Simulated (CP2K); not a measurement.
# UPBE0/TZV2P-MOLOPT-PBE0-GTH (core potential) run of doublet [SiHF3]+

We compute a single-point energy of doublet [SiHF3]+. 

The calculation is run with CP2K 2026.2.

2 further runs of the same task are left out: 1 that didn't finish, 1 set aside as unsound or not needed.

### 1 The structure to begin with

[SiHF3]+ has 5 atoms, charge +1, and is taken as a doublet. SMILES of the parent species: `F[SiH](F)F`. The coordinates come from a PBE0-D4/def2-TZVP relaxation. That shape belongs to the parent species and isn't relaxed for this state.

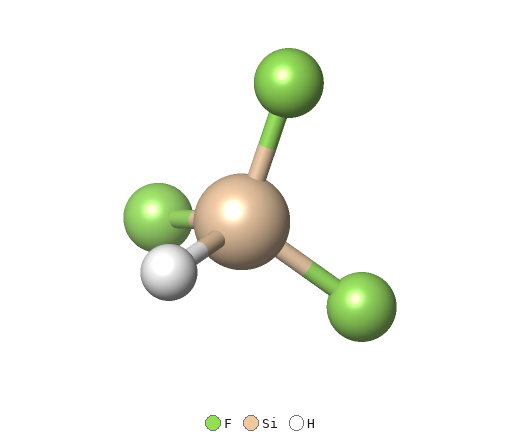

The structure, seen from a chosen angle (fluorine green, silicon light orange, hydrogen white).

### 2 The energy at UPBE0/TZV2P-MOLOPT-PBE0-GTH (core potential)

The input, qs.inp:

```
&GLOBAL
   PROJECT qs
   RUN_TYPE ENERGY
   PRINT_LEVEL MEDIUM
&END GLOBAL
&FORCE_EVAL
   METHOD Quickstep
   &DFT
      BASIS_SET_FILE_NAME BASIS_MOLOPT_UZH
      BASIS_SET_FILE_NAME BASIS_ADMM_UZH
      POTENTIAL_FILE_NAME POTENTIAL_UZH
      CHARGE 1
      MULTIPLICITY 2
      UKS T
      &QS
         METHOD GPW
         EPS_DEFAULT 1.0E-10
      &END QS
      &MGRID
         CUTOFF 400
         REL_CUTOFF 50
         NGRIDS 4
      &END MGRID
      &POISSON
         PERIODIC NONE
         POISSON_SOLVER MULTIPOLE
      &END POISSON
      &SCF
         SCF_GUESS ATOMIC
         EPS_SCF 1.0E-06
         MAX_SCF 30
         &OT ON
            MINIMIZER DIIS
            PRECONDITIONER FULL_ALL
         &END OT
         &OUTER_SCF
            EPS_SCF 1.0E-06
            MAX_SCF 8
         &END OUTER_SCF
      &END SCF
      &XC
         &XC_FUNCTIONAL
            &PBE
               SCALE_X 0.75
               SCALE_C 1.0
            &END PBE
         &END XC_FUNCTIONAL
         &HF
            FRACTION 0.25
            &SCREENING
               EPS_SCHWARZ 1.0E-09
               SCREEN_ON_INITIAL_P F
            &END SCREENING
            &INTERACTION_POTENTIAL
               POTENTIAL_TYPE COULOMB
            &END INTERACTION_POTENTIAL
            &MEMORY
               MAX_MEMORY 1050
            &END MEMORY
         &END HF
      &END XC
      &AUXILIARY_DENSITY_MATRIX_METHOD
         ADMM_TYPE ADMMS
         EXCH_CORRECTION_FUNC PBEX
      &END AUXILIARY_DENSITY_MATRIX_METHOD
      &PRINT
         &MOMENTS
            PERIODIC F
            REFERENCE COM
            MAX_MOMENT 1
         &END MOMENTS
         &MO_CUBES
            NLUMO 1
            NHOMO -1
            WRITE_CUBE F
         &END MO_CUBES
         &HIRSHFELD OFF
         &END HIRSHFELD
      &END PRINT
   &END DFT
   &SUBSYS
      &CELL
         ABC [angstrom] 9.1 9.5 9.3
         PERIODIC NONE
      &END CELL
      &COORD
         F     -0.447100    -0.082200     1.491300
         Si     0.040700     0.001700    -0.001800
         F     -0.597100     1.281400    -0.657200
         F     -0.495900    -1.263300    -0.767200
         H      1.499400     0.062400    -0.065100
      &END COORD
      &TOPOLOGY
         &CENTER_COORDINATES
         &END CENTER_COORDINATES
      &END TOPOLOGY
      &KIND F
         BASIS_SET ORB TZV2P-MOLOPT-PBE0-GTH-q7
         BASIS_SET AUX_FIT admm-tzp-q7
         POTENTIAL GTH-PBE0-q7
      &END KIND
      &KIND Si
         BASIS_SET ORB TZV2P-MOLOPT-PBE0-GTH-q4
         BASIS_SET AUX_FIT admm-tzp-q4
         POTENTIAL GTH-PBE0-q4
      &END KIND
      &KIND H
         BASIS_SET ORB TZV2P-MOLOPT-PBE0-GTH-q1
         BASIS_SET AUX_FIT admm-tzp-q1
         POTENTIAL GTH-PBE0-q1
      &END KIND
   &END SUBSYS
&END FORCE_EVAL
```

The run is started by

```sh
OMP_NUM_THREADS=1 cp2k.psmp -i qs.inp > qs.out 2>&1
```

Log:

```text
CP2K| version string:                                       CP2K version 2026.2
[...]
 GLOBAL| Method name                                                        CP2K
[...]
 GLOBAL| Run type                                                         ENERGY
[...]
 DFT| Spin unrestricted (spin-polarized) Kohn-Sham calculation               UKS
 DFT| Multiplicity                                                             2
[...]
 DFT| Charge                                                                   1
[...]
 FUNCTIONAL| PBE:
 QS| Method:                                                                 GPW
[...]
 QS| Density cutoff [a.u.]:                                                200.0
[...]
 QS| Relative density cutoff [a.u.]:                                        25.0
[...]
                             - Atoms:                                          5
[...]
                             - Spherical basis functions:                    130
[...]
 Number of electrons:                                                         13
[...]
     1 OT DIIS     0.15E+00    5.0     0.08501803       -73.7590002802 -7.38E+01
[...]
    14 OT DIIS     0.15E+00    4.4     0.00000049       -76.7973169870 -1.60E-09
  *** SCF run converged in    14 steps ***
[...]
  Overlap energy of the core charge distribution:               0.00000007111375
  Self energy of the core charge distribution:               -208.31152521735623
  Core Hamiltonian energy:                                     56.90280520677345
  Hartree energy:                                              89.79856717484262
  Exchange-correlation energy:                                -11.65024980650553
  Hartree-Fock Exchange energy:                                -3.53691441586986
  Total energy:                                               -76.79731698700179
[...]
                     Mulliken Population Analysis
 #  Atom  Element  Kind  Atomic population (alpha,beta) Net charge  Spin moment
       1     F        1         3.661393     3.495952    -0.157345     0.165441
       2     Si       2         1.431536     1.350404     1.218060     0.081132
       3     F        1         3.661234     3.495989    -0.157223     0.165245
       4     F        1         3.661192     3.495877    -0.157069     0.165315
       5     H        3         0.584645     0.161778     0.253577     0.422867
 # Total charge and spin       13.000000    12.000000     1.000000     1.000000
[...]
  Dipole moment [Debye]
    X=  0.4332364E+01 Y=  0.1796199E+00 Z= -0.1871470E+00  Total=      4.3401222
[...]
 WARNING : did not converge in ot_eigensolver
 number of iterations          299  exceeded maximum
 current gradient / target gradient   3.5845898964787220E-005  /    1.0000000000000001E-005
[...]
 HOMO - LUMO gap [eV] :    2.715620
 ENERGY| Total FORCE_EVAL ( QS ) energy [hartree]            -76.797316987001793
[...]
```

It took 3.4 min on 1 thread of Arm Neoverse V2, shared host; peak memory 1.1 GiB.

### 3 What came out

Level: UPBE0/TZV2P-MOLOPT-PBE0-GTH (core potential).

| quantity | value |
| --- | --- |
| total energy | -76.79732 Eh |
| HOMO energy (highest over α and β) | -19.51 eV |
| LUMO energy (lowest over α and β) | -16.79 eV |
| ⟨S²⟩ | 0.759 |
